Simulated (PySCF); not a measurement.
**C₅H₆F₂O: NMR shielding calculation**

The run: NMR shielding calculation of C₅H₆F₂O. Method and program: GIAO revPBE/pcSseg-1 NMR shielding, non-relativistic, IEF-PCM chloroform (PySCF 2.14.0).

The geometry comes from this level: GFN2-xTB. It belongs to a series of runs on one base structure; here: solvent chloroform; revPBE/pcSseg-1. Figures and captions count atoms from 1; the log counts them from 0 in places.

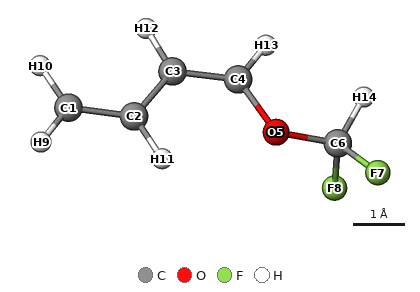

The structure (ball-and-stick view, seen at a tilt; atoms are numbered from 1 in the order of the input).

### Input file
```
{"job": {"kind": "nmr", "xc": "revPBE", "basis": "pcSseg-1", "solvent": "chloroform", "pop": false}, "charge": 0, "multiplicity": 1}
C     -2.954767    -0.127233     0.135002
C     -1.632891    -0.254504     0.179282
C     -0.721888     0.814441    -0.158655
C      0.605256     0.707462    -0.129357
O      1.234056    -0.461373     0.262593
C      2.553897    -0.553452     0.029601
F      3.095671    -1.394393     0.921357
F      2.805754    -1.097163    -1.191569
H     -3.612294    -0.939990     0.388957
H     -3.423212     0.798580    -0.157310
H     -1.173011    -1.186259     0.474617
H     -1.146717     1.762280    -0.452875
H      1.268542     1.521372    -0.395247
H      3.100927     0.409759     0.071437
```

The first line tells a small driver script what to run in PySCF; the rest is the geometry in Å.

Run on 1 CPU thread, shared host.

Launch command:
```bash
OMP_NUM_THREADS=1 python <driver script> task.json out
```

### The program's output
```
coarse grid: 12408 points
cycle   1  E = -468.5778222531  dE =  1.108e+00  |g| = 9.238e-01  |ddm| = 3.413e+00
cycle   2  E = -468.2454272410  dE =  3.324e-01  |g| = 1.633e+00  |ddm| = 1.597e+00
cycle   3  E = -468.7250321269  dE = -4.796e-01  |g| = 1.879e-01  |ddm| = 1.121e+00
cycle   4  E = -468.7314994374  dE = -6.467e-03  |g| = 1.145e-01  |ddm| = 2.568e-01
cycle   5  E = -468.7346886711  dE = -3.189e-03  |g| = 3.182e-02  |ddm| = 1.119e-01
cycle   6  E = -468.7349158210  dE = -2.271e-04  |g| = 6.952e-03  |ddm| = 2.704e-02
cycle   7  E = -468.7349245804  dE = -8.759e-06  |g| = 3.297e-03  |ddm| = 6.380e-03
cycle   8  E = -468.7349271128  dE = -2.532e-06  |g| = 8.462e-04  |ddm| = 2.861e-03
final grid: 122688 points
cycle   9  E = -468.8291266809  dE = -4.391e-05  |g| = 1.873e-02  |ddm| = 4.090e-02
cycle  10  E = -468.8289364612  dE =  1.902e-04  |g| = 3.666e-02  |ddm| = 3.752e-02
cycle  11  E = -468.8291887453  dE = -2.523e-04  |g| = 5.449e-03  |ddm| = 2.822e-02
cycle  12  E = -468.8291957741  dE = -7.029e-06  |g| = 1.173e-03  |ddm| = 4.857e-03
cycle  13  E = -468.8291960320  dE = -2.579e-07  |g| = 4.139e-04  |ddm| = 1.150e-03
cycle  14  E = -468.8291960757  dE = -4.367e-08  |g| = 1.692e-04  |ddm| = 4.597e-04
cycle  15  E = -468.8291960824  dE = -6.659e-09  |g| = 2.825e-05  |ddm| = 1.390e-04
cycle  16  E = -468.8291960825  dE = -1.528e-10  |g| = 1.422e-05  |ddm| = 3.067e-05
```

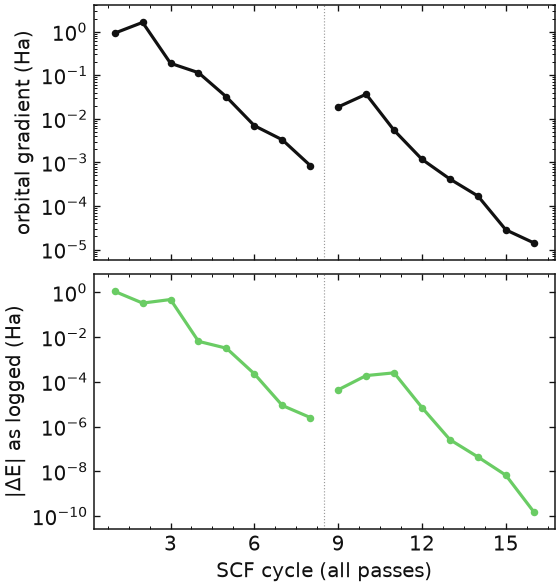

Convergence of the self-consistent field: orbital gradient and size of the energy change against the SCF cycle. The dotted line marks the change from a coarse to the final integration grid. The first 8 cycles use a coarse grid, the final grid takes over at cycle 9, and the field converges after 16 cycles in all.

```
converged SCF energy = -468.8291960825

GIAO shielding tensors (ppm)
atom      isotropic    diamagn.    paramagn.     s11        s22        s33       span
  0 C       63.578     251.747    -188.169    -34.269     68.071    156.932    191.201
  1 C       49.109     253.711    -204.603    -63.198     43.840    166.683    229.881
  2 C       66.334     255.764    -189.430    -26.399     84.872    140.530    166.929
  3 C       39.051     254.054    -215.004    -36.883     62.507     91.527    128.410
  4 O      144.778     403.916    -259.137     99.626    110.515    224.194    124.567
  5 C       54.236     235.332    -181.096     37.586     57.696     67.425     29.839
  6 F      263.097     468.659    -205.562    176.207    281.379    331.707    155.500
  7 F      244.571     471.811    -227.241    157.826    242.560    333.325    175.499
  8 H       26.326      29.000      -2.674     23.987     25.410     29.583      5.596
  9 H       26.251      30.313      -4.062     23.410     25.726     29.616      6.206
 10 H       24.590      33.005      -8.415     21.861     22.296     29.613      7.752
 11 H       26.064      32.770      -6.706     24.758     24.921     28.514      3.756
 12 H       25.324      31.877      -6.553     22.716     24.800     28.455      5.740
 13 H       24.779      26.135      -1.356     22.676     23.355     28.305      5.629
```

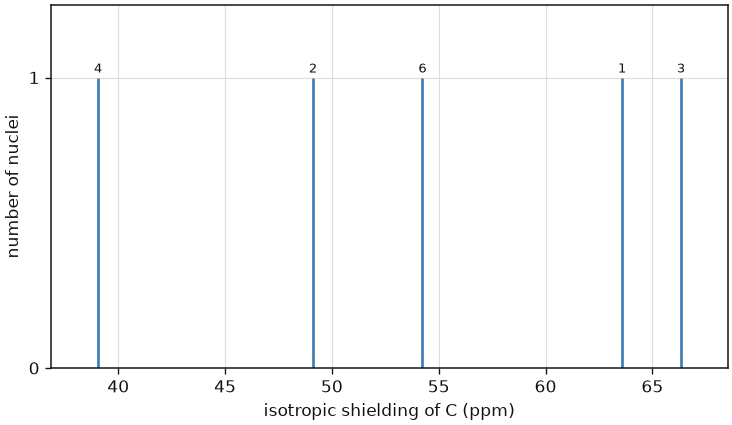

Isotropic shieldings of the carbon nuclei in this fixed geometry, labelled by atom number; shielding grows to the right, so chemical shift grows to the left. The least shielded is C4 (39.1 ppm), the most shielded C3 (66.3 ppm).

### Summary

- outcome: converged
- total energy: −468.829196 hartree
- HOMO: −5.51 eV
- LUMO: −1.64 eV
- dipole moment: 2.78 D
- isotropic shielding, C: 39.1 to 66.3 ppm
- isotropic shielding, O: 144.8 ppm
- isotropic shielding, F: 244.6 to 263.1 ppm
- isotropic shielding, H: 24.6 to 26.3 ppm
- wall time: 17 s
- peak memory: 0.72 GiB

### Notes

Settings chosen away from the usual ones: solvent chloroform; revPBE/pcSseg-1.

Hardware: one thread of Intel Xeon Platinum 8488C. The machine was shared with other jobs.
